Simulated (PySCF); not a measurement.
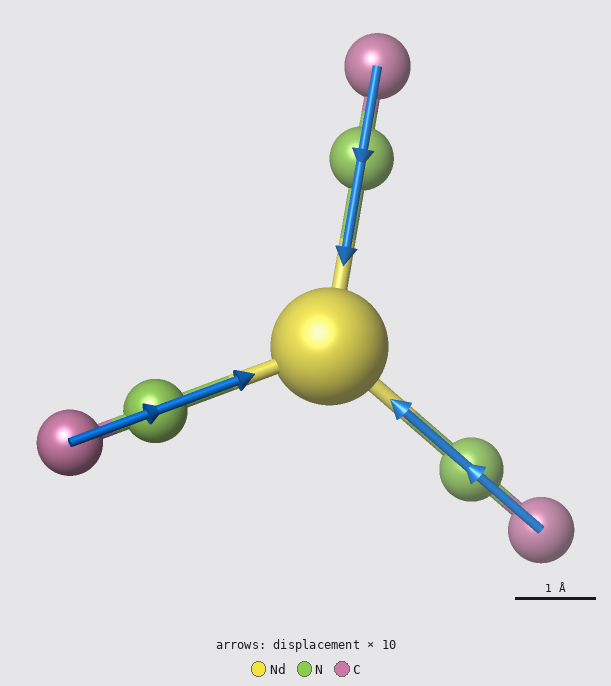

A relaxation of NdC₃N₃. The starting structure is drawn; blue arrows show the displacements, 10 times their true length. The two geometries are superimposed by the best rigid fit.

Style: ball-and-stick. Shown from a free direction.

These are results of RKS PBE0, Nd lcecp-1-SVP with ECP49, N def2-SVP, C def2-SVP; non-relativistic Hamiltonian with scalar-relativistic core potentials; density fitting in PySCF, not measurements.

Input
```
mol = gto.M(atom='''
Nd     0.00000    -0.00000    -0.00000
N      2.40176    -0.00002    -0.00000
C      3.58175    -0.00003    -0.00000
N     -1.20086     2.07999     0.00000
C     -1.79085     3.10190     0.00000
N     -1.20089    -2.07997    -0.00000
C     -1.79090    -3.10187    -0.00000''',
    basis={'Nd': 'lcecp-1-SVP', 'N': 'def2-SVP', 'C': 'def2-SVP'},
    ecp={'Nd': 'lcecp-1-SVP'},
    charge=0, spin=0)
mf = dft.RKS(mol, xc='PBE0')
mf.grids.atom_grid = (50, 194)  # f atoms: at least (60, 302), unpruned
mf = mf.density_fit()  # Nd AutoAux, N def2-universal-JKFIT, C def2-universal-JKFIT
mf.conv_tol = 1e-08; mf.max_cycle = 55
mf.kernel(dm0)
# quasi-Newton relaxation in Cartesian coordinates to a largest gradient under 0.00045 Eh/bohr, steps kept in the point group
```

Command:
```bash
OMP_NUM_THREADS=2 python run.py
```

What happened in the run?

Answer. The largest moves after the best rigid fit, 0.14 Å, are those of N2, N4 and N6. Largest moves by element: N 0.14 Å, C 0.13 Å. Nd stays in place. Some distances before and after: Nd1–N2 2.402 → 2.264 Å, N2–C3 1.180 → 1.187 Å. The energy falls by 0.373 eV in 4 geometry steps. Largest force component: 2.3 eV/Å at the start, 0.0012 eV/Å at the end.

Time and hardware: the PySCF run behind this (7 atoms in its input) took 20 s of wall time on 2 threads of Arm Neoverse V2. The host was shared with other jobs, which can slow a run.
